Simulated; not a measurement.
# Work function of Ba/Mo(100)

A slab of Ba/Mo(100) between vacuum on both sides (PBE, 6 × 6 k-points in the plane). The curve is the electrostatic potential energy of an electron, averaged over planes parallel to the surface; zero is the Fermi level.

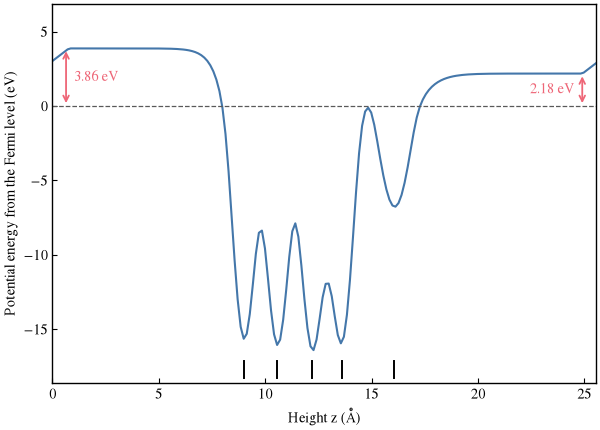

Away from the slab the potential is flat, and its height above the Fermi level is the work function: 2.18 eV on the upper face and 3.86 eV on the lower one. The difference of 1.68 eV is the step that the slab's dipole makes between its two sides. The kink at the cell's edge is the counter-step of the dipole correction. The ticks at the foot mark the five atomic layers, the adsorbate among them, 7.0 Å from the first to the last. There is one Ba atom to 19.8 Å² of surface. Ba sits on the upper face alone, in hollows; whether it would rather sit elsewhere isn't told here. The lower face is bare. Near the atoms the curve depends on how their cores are smoothed; only its flat parts count here. With so few layers the work function can still change by about a tenth of an eV as the slab grows.

Values given without a source come from calculations.

The run (relaxation of atoms and DOS, PBE, BaMo8, 18 atoms, k-mesh 6×6×1, cutoff 420 eV) took 6.7 min on 4 threads of Arm Neoverse V1, shared host.
